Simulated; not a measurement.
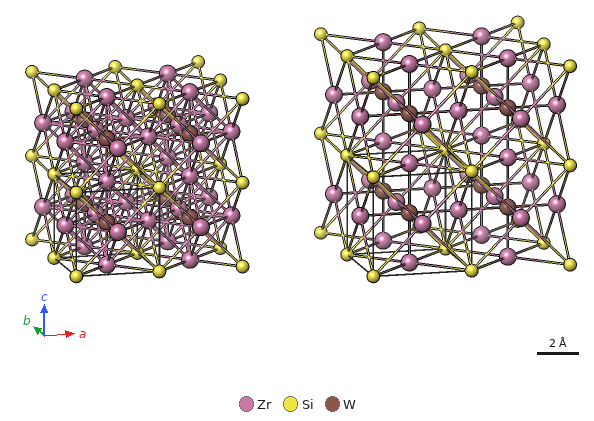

Two geometries of crystalline Zr3SiW (a generated structure, set up in Pm-3m) (coarse preliminary run), drawn at one scale. One is the start of a relaxation, the other its converged end. Style: ball-and-stick. Shown: the cell of the calculation, repeated 2 × 2 × 2 with one cell outlined, slightly off an axis.

Theory: DFT PBE, scalar-relativistic, plane waves, PAW. Set-up: plane-wave cutoff 420 eV; k-point mesh 4 × 4 × 4; occupations gaussian; smearing width 0.1 eV; no spin polarisation; cell and atoms relaxed; force threshold 0.04 eV/Å; at most 70 steps.

Which geometry has the lower energy?

Answer. The right one is the relaxed one. After 6 accepted moves (8 points after the start) the energy has fallen by 2342 meV per atom. All forces vanish by symmetry, so only the cell relaxes. The pressure goes from 123.29 to 0.13 GPa. At 2 points the geometry stayed and the basis and grid were re-selected for the new cell (energy shift of 19.4 meV per atom at most each time). The atoms keep their places relative to the cell (all moves are under 0.005 Å). The drawn cell changes as follows: a = b = c 4.223 → 5.001 Å (+18.4 %); the volume changes by +66.1 %. Some distances before and after: Zr–Zr 2.986 → 3.536 Å, Si–Zr 2.986 → 3.536 Å, W–Zr 2.112 → 2.501 Å. The space group stays Pm-3m (No. 221).

Limits of the set-up: the k-point mesh may be coarse for a cell with partly filled bands.

The PBE cell relaxation behind this (5 atoms in its input) took 11 s on one thread of Intel Xeon 6975P-C (Granite Rapids), with a peak memory of 0.44 GiB. Launch command: `dft run input.yaml --threads 1 --pin off --max-ram 2560MiB --backend cpu --events-out ev --progress --plain --runs-dir out`. The host was shared with other jobs. The program was a development build.
